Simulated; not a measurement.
# How the atoms of CdF₂ vibrate

A single layer of CdF₂ with a hexagonal cell, 2.0 Å from its lowest to its highest nuclei. Drawn are two of the zone-centre modes. The arrows give direction and relative size of each atom's displacement. Modes computed with PBE by linear response (a plane-wave cutoff of 420 eV and 12 × 12 × 1 k-points).

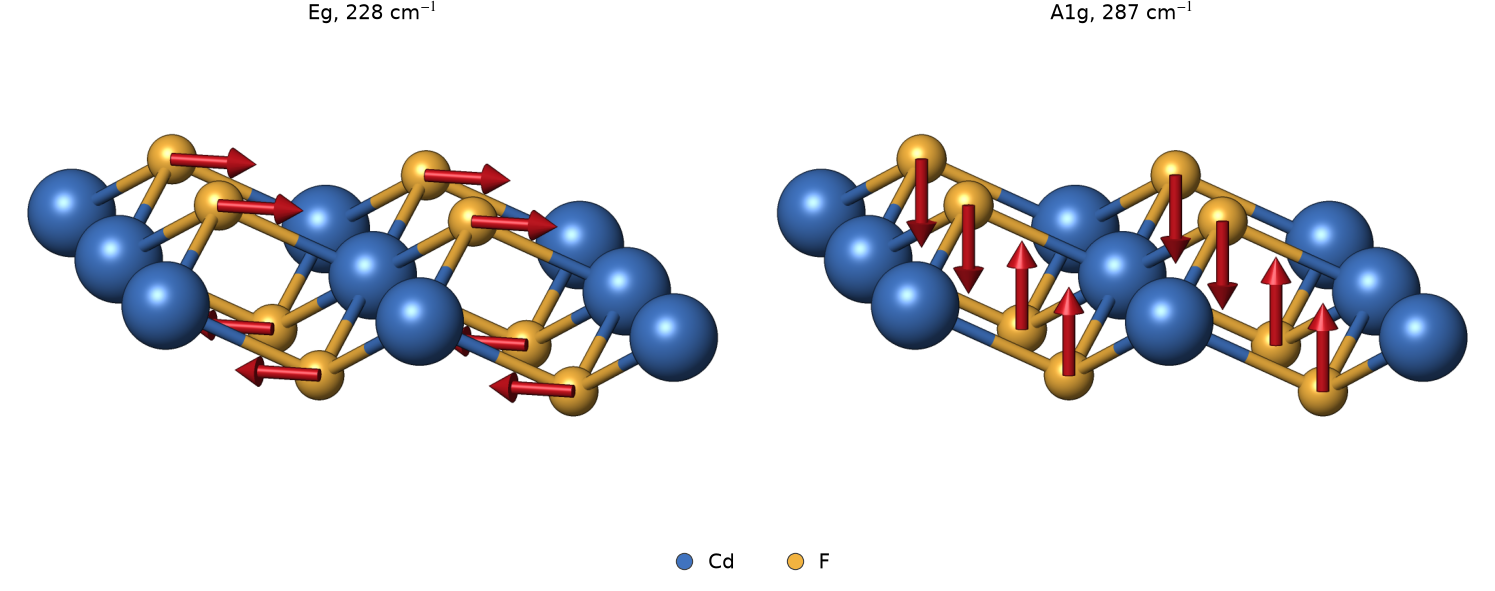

The Eg mode at 228 cm⁻¹ is twofold, so the motion can also point elsewhere; in it only F atoms move. It is seen in Raman scattering. The A1g mode at 287 cm⁻¹: the Cd atom stays at rest and the F atoms move. It is seen in Raman scattering.

Away from the zone centre this structure has imaginary frequencies with PBE, so it isn't stable at this level.

The run (DFPT phonons and Raman tensors, PBE, CdF2, 3 atoms, k-mesh 12×12×1, cutoff 420 eV) took 2.5 min on 8 threads of Arm Neoverse V1, shared host.
